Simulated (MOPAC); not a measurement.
Run report: SiHBrO, frequency calculation

The run: frequency calculation of SiHBrO. Method and program: PM3, closed shell (MOPAC 23.2.5).

The geometry was optimised with PM3.

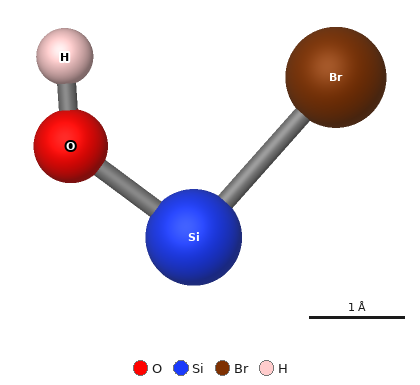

**Figure 1.** The structure as given in the input (ball-and-stick view, seen on its broad side). Bond lengths as drawn: Br–Si 2.25 Å, H–O 0.94 Å and O–Si 1.62 Å.

The input (mol.mop):
```
PM3 THERMO(298,398,100) FORCE AUX(PRECISION=9) THREADS=1
BrHOSi charge 0

O     -0.773560 +1     0.442548 +1    -0.430751 +1
Si    -0.615843 +1    -0.821224 +1     0.562502 +1
Br     1.631566 +1    -0.703867 +1     0.676863 +1
H     -0.120397 +1     1.008791 +1    -0.809644 +1
```

Machine: 1 thread of Intel Xeon (Granite Rapids), 64 GiB of memory available, shared host.

Run as:
```bash
mopac mol.mop
```

Output:
```
MOPAC v23.2.5
PM3 CALCULATION RESULTS

 *  PM3        - The PM3 Hamiltonian to be used
 *  FORCE      - FORCE CALCULATION SPECIFIED
 *  THREADS=1  - MULTI-THREADING NOT USED
 *  AUX        - OUTPUT AUXILIARY INFORMATION
 *  THERMO     - THERMODYNAMIC QUANTITIES TO BE CALCULATED
PM3 THERMO(298,398,100) FORCE AUX(PRECISION=9) THREADS=1
 BrHOSi charge 0

   ATOM   CHEMICAL          X               Y               Z
  NUMBER   SYMBOL      (ANGSTROMS)     (ANGSTROMS)     (ANGSTROMS)

     1       O         -0.77356000  *   0.44254800  *  -0.43075100  *
     2      Si         -0.61584300  *  -0.82122400  *   0.56250200  *
     3      Br          1.63156600  *  -0.70386700  *   0.67686300  *
     4       H         -0.12039700  *   1.00879100  *  -0.80964400  *

          CARTESIAN COORDINATES

    NO.       ATOM           X           Y           Z

     1         O         -0.7736      0.4425     -0.4308
     2        Si         -0.6158     -0.8212      0.5625
     3        Br          1.6316     -0.7039      0.6769
     4         H         -0.1204      1.0088     -0.8096

           Empirical Formula: H O Si Br  =     4 atoms

      MOLECULAR POINT GROUP   :   Cs

      RHF CALCULATION, NO. OF DOUBLY OCCUPIED LEVELS = 9

          HEAT OF FORMATION =     -79.979485 KCALS/MOLE

          CARTESIAN COORDINATE DERIVATIVES

   NUMBER  ATOM         X            Y            Z

     1       O      0.000305    -0.000805     0.000000
     2      Si      0.001615     0.003012     0.000000
     3      Br     -0.000627    -0.003502     0.000000
     4       H     -0.001293     0.001295     0.000000

 DIPOLE           X         Y         Z       TOTAL
 POINT-CHG.     0.650    -4.572     0.000     4.618
 HYBRID        -2.787     2.058     0.000     3.464
 SUM           -2.137    -2.514     0.000     3.300

          GRADIENT NORM =   0.00533

          MOLECULAR WEIGHT =  125.00

          ROTATIONAL CONSTANTS IN CM(-1)

          A =    0.64700522   B =    0.10137853   C =    0.08764546

           PRINCIPAL MOMENTS OF INERTIA IN UNITS OF 10**(-40)*GRAM-CM**2

          A =       43.2651   B =      276.1211   C =      319.3862

          ORIENTATION OF MOLECULE IN FORCE CALCULATION

    NO.       ATOM         X         Y         Z

     1          O      -1.5170   -1.4407    0.0000
     2         Si       0.0981   -1.4407    0.0000
     3         Br       0.2961    0.8040    0.0000
     4          H      -2.1293   -0.7224    0.0000

    FIRST DERIVATIVES WILL BE USED IN THE CALCULATION OF SECOND DERIVATIVES

          ESTIMATED TIME TO COMPLETE CALCULATION =        0.09 SECONDS

    FOR POINT-GROUP Cs   THERE ARE   2 UNIQUE SYMMETRY FUNCTIONS.

 STEP:   1 TIME =     0.00 SECS, INTEGRAL =      0.00 TIME LEFT: 172799.99
 STEP:   2 TIME =     0.00 SECS, INTEGRAL =      0.00 TIME LEFT: 172799.99
 STEP:   3 TIME =     0.00 SECS, INTEGRAL =      0.00 TIME LEFT: 172799.99
 STEP:   4 TIME =     0.00 SECS, INTEGRAL =      0.00 TIME LEFT: 172799.99
 STEP:   5 TIME =     0.00 SECS, INTEGRAL =      0.00 TIME LEFT: 172799.99
 STEP:   6 TIME =     0.00 SECS, INTEGRAL =      0.00 TIME LEFT: 172799.99
 STEP:   7 TIME =     0.00 SECS, INTEGRAL =      0.00 TIME LEFT: 172799.99
 STEP:   8 TIME =     0.00 SECS, INTEGRAL =      0.00 TIME LEFT: 172799.99
 STEP:   9 TIME =     0.00 SECS, INTEGRAL =      0.00 TIME LEFT: 172799.99
 STEP:  10 TIME =     0.00 SECS, INTEGRAL =      0.00 TIME LEFT: 172799.99
 STEP:  11 TIME =     0.00 SECS, INTEGRAL =      0.01 TIME LEFT: 172799.99
 STEP:  12 TIME =     0.00 SECS, INTEGRAL =      0.01 TIME LEFT: 172799.99

(To convert to Hartree/Bohr^2, multiply by (10^(-21) x N x a0^2)/(4.184 x 627.51) =  0.0642)

           FORCE MATRIX IN MILLIDYNES/ANGSTROM

                  O  1      Si  2      Br  3       H  4
 ------------------------------------------------------
     O    1  11.753207
    Si    2   5.149742   5.941388
    Br    3   0.354458   0.192440   0.331601
     H    4   8.289820   0.735572   0.055869   8.676926

          HEAT OF FORMATION =     -79.979485 KCALS/MOLE

          ZERO POINT ENERGY       9.296 KCAL/MOL

           NORMAL COORDINATE ANALYSIS (Total motion = 1 Angstrom)

   Root No.       1         2         3         4         5         6

                 1 A'      2 A'      1 A"      3 A'      4 A'      5 A'

                 111.0     193.7     560.9     709.3     996.8    3931.2

           1    0.0491    0.0774    0.0000   -0.1134    0.2201    0.0387
           2    0.1103    0.2674    0.0000   -0.0769   -0.0439   -0.0429
           3   -0.0000    0.0000   -0.0798   -0.0000   -0.0000    0.0000
           4    0.0698    0.0820   -0.0000    0.0383   -0.1469    0.0006
           5    0.5183   -0.0847   -0.0000    0.0199    0.0185   -0.0005
           6    0.0000   -0.0000    0.0237    0.0000    0.0000   -0.0000
           7   -0.0326   -0.0481   -0.0000    0.0018    0.0005    0.0000
           8   -0.2036   -0.0296   -0.0000    0.0013   -0.0012   -0.0000
           9   -0.0000    0.0000   -0.0036   -0.0000   -0.0000    0.0000
          10   -0.1401    0.2972   -0.0000    0.5933    0.5616   -0.6328
          11   -0.0541    0.4595   -0.0000    0.5626    0.2773    0.6970
          12    0.0000   -0.0000    0.8930    0.0000    0.0000   -0.0000

           MASS-WEIGHTED COORDINATE ANALYSIS (NORMAL COORDINATES)

   Root No.       1         2         3         4         5         6

                 1 A'      2 A'      1 A"      3 A'      4 A'      5 A'

                 111.0     193.7     560.9     709.3     996.8    3931.2

           1    0.0583    0.2093    0.0000   -0.4476    0.6531    0.1589
           2    0.1311    0.7233    0.0000   -0.3035   -0.1302   -0.1765
           3    0.0000    0.0000   -0.3323   -0.0000   -0.0000    0.0000
           4    0.1100    0.2940   -0.0000    0.2004   -0.5775    0.0035
           5    0.8159   -0.3035   -0.0000    0.1041    0.0726   -0.0028
           6   -0.0000   -0.0000    0.1306    0.0000    0.0000   -0.0000
           7   -0.0866   -0.2907   -0.0000    0.0155    0.0032    0.0001
           8   -0.5405   -0.1787   -0.0000    0.0115   -0.0080   -0.0001
           9    0.0000    0.0000   -0.0335   -0.0000   -0.0000    0.0000
          10   -0.0418    0.2018   -0.0000    0.5878    0.4183   -0.6529
          11   -0.0161    0.3119   -0.0000    0.5574    0.2065    0.7192
          12   -0.0000   -0.0000    0.9335    0.0000    0.0000   -0.0000

          DESCRIPTION OF VIBRATIONS

 VIBRATION          1    1A'         ATOM PAIR     ENERGY CONTRIBUTION    RADIAL
 FREQUENCY           111.01         Si2 -- Br3         +50.5% (117.9%)     99.7%
 TRANSITION DIPOLE   3.1766         O 1 -- Si2         +33.7% ( 96.2%)      0.6%
 TRAVEL (Ang.)       0.1739         O 1 -- H 4         +15.8% ( 65.9%)      7.0%
 REDUCED MASS       20.0832
 EFFECTIVE MASS     45.9517
 FORCE CONSTANT      0.1458

 VIBRATION          2    2A'         ATOM PAIR     ENERGY CONTRIBUTION    RADIAL
 FREQUENCY           193.69         O 1 -- Si2         +69.4% (240.3%)      0.7%
 TRANSITION DIPOLE   0.6868         O 1 -- H 4         +17.7% (121.5%)     56.1%
 TRAVEL (Ang.)       0.2208         Si2 -- Br3         +12.8% (103.3%)      1.5%
 REDUCED MASS        7.1414
 EFFECTIVE MASS     73.4330
 FORCE CONSTANT      0.1578

 VIBRATION          3    1A"         ATOM PAIR     ENERGY CONTRIBUTION    RADIAL
 FREQUENCY           560.91         O 1 -- H 4         +98.3% ( 98.2%)      0.0%
 TRANSITION DIPOLE   1.2034         O 1 -- Si2          +1.6% ( 12.7%)      0.0%
 TRAVEL (Ang.)       0.3523
 REDUCED MASS        0.9687
 EFFECTIVE MASS      2.0015
 FORCE CONSTANT      0.1796

 VIBRATION          4    3A'         ATOM PAIR     ENERGY CONTRIBUTION    RADIAL
 FREQUENCY           709.27         O 1 -- H 4         +68.9% ( 96.1%)      0.0%
 TRANSITION DIPOLE   1.2395         O 1 -- Si2         +29.1% ( 62.5%)     71.6%
 TRAVEL (Ang.)       0.2252         Si2 -- Br3          +1.9% ( 16.1%)     27.5%
 REDUCED MASS        1.8754
 EFFECTIVE MASS      7.5068
 FORCE CONSTANT      0.5559

 VIBRATION          5    4A'         ATOM PAIR     ENERGY CONTRIBUTION    RADIAL
 FREQUENCY           996.77         O 1 -- Si2         +61.9% ( 95.9%)     97.4%
 TRANSITION DIPOLE   1.3838         O 1 -- H 4         +29.9% ( 66.7%)     99.1%
 TRAVEL (Ang.)       0.1027         Si2 -- Br3          +8.2% ( 35.0%)      0.2%
 REDUCED MASS        6.4185
 EFFECTIVE MASS     17.2615
 FORCE CONSTANT      3.7573

 VIBRATION          6    5A'         ATOM PAIR     ENERGY CONTRIBUTION    RADIAL
 FREQUENCY          3931.25         O 1 -- H 4         +99.6% (100.0%)     99.9%
 TRANSITION DIPOLE   0.5682         O 1 -- Si2          +0.4% (  6.5%)     44.4%
 TRAVEL (Ang.)       0.1345
 REDUCED MASS        0.9483
 EFFECTIVE MASS      1.3852
 FORCE CONSTANT      8.6346

      SYMMETRY NUMBER FOR POINT-GROUP Cs  =  1

          SYSTEM IS A GROUND STATE

 BrHOSi charge 0

          MOLECULE IS NOT LINEAR

          THERE ARE  6 GENUINE VIBRATIONS IN THIS SYSTEM
          THIS THERMODYNAMICS CALCULATION IS LIMITED TO
          MOLECULES WHICH HAVE NO INTERNAL ROTATIONS

                    CALCULATED THERMODYNAMIC PROPERTIES
                                          *
   TEMP. (K)   PARTITION FUNCTION   H.O.F.    ENTHALPY  HEAT CAPACITY ENTROPY
                                   KCAL/MOL   CAL/MOLE    CAL/K/MOL  CAL/K/MOL

 298.00  VIB.     0.4430D+01                  1011.5956     6.0952     6.3524
         ROT.     0.6968D+05                   888.2803     2.9808    25.1415
         INT.     0.3087D+06                  1899.8759     9.0760    31.4939
         TRA.     0.1351D+28                  1480.4672     4.9680    40.3808
         TOT.                      -79.979    3380.3430    14.0440    71.8748

 298.00  VIB.     0.4430D+01                  1011.5956     6.0952     6.3524
         ROT.     0.6968D+05                   888.2803     2.9808    25.1415
         INT.     0.3087D+06                  1899.8759     9.0760    31.4939
         TRA.     0.1351D+28                  1480.4672     4.9680    40.3808
         TOT.                      -79.979    3380.3430    14.0440    71.8748

 398.00  VIB.     0.7706D+01                  1680.9317     7.2186     8.2814
         ROT.     0.1076D+06                  1186.3609     2.9808    26.0040
         INT.     0.8288D+06                  2867.2927    10.1994    34.2854
         TRA.     0.2085D+28                  1977.2682     4.9680    41.8184
         TOT.                      -78.515    4844.5609    15.1674    76.1038

   *: NOTE: HEATS OF FORMATION ARE RELATIVE TO THE
            ELEMENTS IN THEIR STANDARD STATE AT 298K
              (=  Standard Enthalpy of Formation).

            Hvib:  Zero-point energy is not included.
                   frequencies of less than zero cm-1 are not included.
            Hrot = (3/2)RT
            Htra = (3/2)RT + pV = (5/2)RT

            Heat capacity is Cp, not Cv

           FORCE CONSTANT IN CARTESIAN COORDINATES (Millidynes/A)

    ATOM   CHEMICAL       X               Y               Z
   NUMBER   SYMBOL  FORCE CONSTANT  FORCE CONSTANT  FORCE CONSTANT

      1       O        8.640538        5.323867        0.326039
      2      Si        5.877322        0.371709        0.088121
      3      Br        0.160550        0.231623        0.017209
      4       H        4.119808        4.867239        0.163050

 *                    *
 * JOB ENDED NORMALLY *
 *                    *

 TOTAL JOB TIME:             0.04 SECONDS

 == MOPAC DONE ==
```

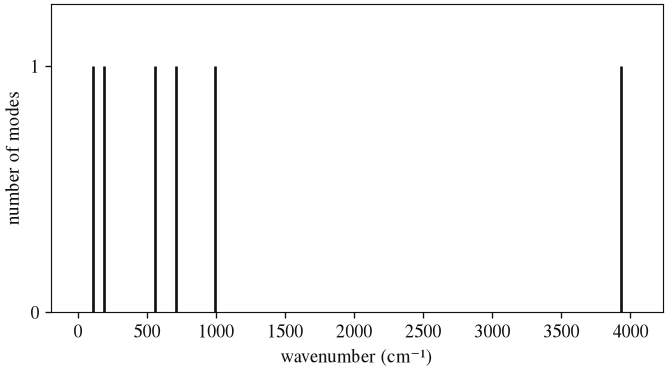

**Figure 2.** Harmonic vibrational wavenumbers from the force constants; neighbouring modes closer than 17 cm⁻¹ are counted in one stick. 6 modes from 111 to 3931 cm⁻¹, none imaginary.

Summary:

```tsv
quantity	value
outcome	converged
heat of formation	−79.98 kcal/mol
basis functions	13
zero-point energy	0.014815 hartree
wavenumbers, lowest and highest	111 and 3931 cm⁻¹
peak memory	0.07 GiB
```

Notes:

MOPAC's energies along a path are heats of formation.
